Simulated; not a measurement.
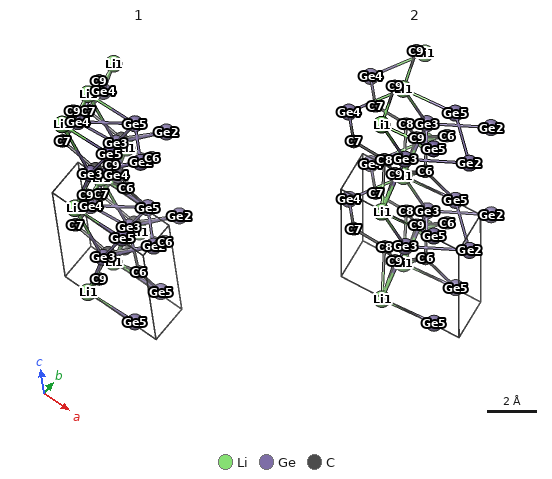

Two geometries of a crystal of LiGe4C4 (a generated structure, set up in P1) (coarse preliminary run), drawn at one scale. One is the start of a relaxation, the other its converged end. A ball-and-stick model of the cell of the calculation, repeated 1 × 2 × 2 with one cell outlined, seen slightly off an axis.

The calculation used DFT PBE, scalar-relativistic, plane waves, PAW. Set-up: plane-wave cutoff 420 eV; k-point mesh 6 × 6 × 6; occupations gaussian; smearing width 0.1 eV; no spin polarisation; cell and atoms relaxed; force threshold 0.04 eV/Å; at most 70 steps.

Question: Which geometry has the lower energy?

Answer: Structure 2 is the relaxed one. After 22 accepted moves (26 points after the start) the energy has fallen by 20.631 eV per cell of the calculation. Largest force component: 12 eV/Å at the start, 0.036 eV/Å at the end. The pressure goes from 116.42 to 0.01 GPa. The line search rejected the trial step at point 9 of the run. The SCF was repeated 3 times at an unchanged geometry on a basis and grid sized afresh for the cell, which shifted the energy by 0.734 eV per cell of the calculation at most. The atom that moves furthest relative to the cell is Ge2 (1.06 Å along [1 −2 0]). Largest moves by element: Ge 1.06 Å, C 0.91 Å, Li 0.71 Å. The volume changes by +56.2 %, with a 4.574 → 5.538 Å (+21.1 %), b 4.582 → 4.956 Å (+8.2 %), c 4.842 → 5.092 Å (+5.2 %), α 118.2° → 116.9°, β 118.2° → 103.1°, γ 90.0° → 96.1°. Among the contacts that change: Ge2–C8 1.910 → 4.101 Å, Ge4–Ge5 2.668 → 4.816 Å, Ge4–C9 1.965 → 3.828 Å, Ge3–Ge4 1.853 → 3.424 Å. New bonds form: C6–C9 (1.96 → 1.44 Å), C8–C9 (1.96 → 1.41 Å). Bonds break: Ge2–C8 (1.91 → 4.10 Å), Ge3–Ge4 (1.85 → 3.42 Å), Ge3–Ge5 (1.96 → 3.25 Å), Ge4–C9 (1.96 → 3.83 Å). Bond angles that change, for instance: Ge3–Ge2–C9 82.2° → 145.7°, Ge3–Ge2–Ge4 140.1° → 85.9°, Li1–C9–Ge2 136.8° → 86.8°. The space group stays P1 (No. 1).

The PBE cell relaxation behind this (9 atoms in its input) took 22 min of wall time on one thread of Arm Neoverse V2, with a peak memory of 0.72 GiB. Command: `dft run input.yaml --threads 1 --pin off --max-ram 2560MiB --backend cpu --events-out ev --progress --plain --runs-dir out`. The host was shared, and the program was a development build.
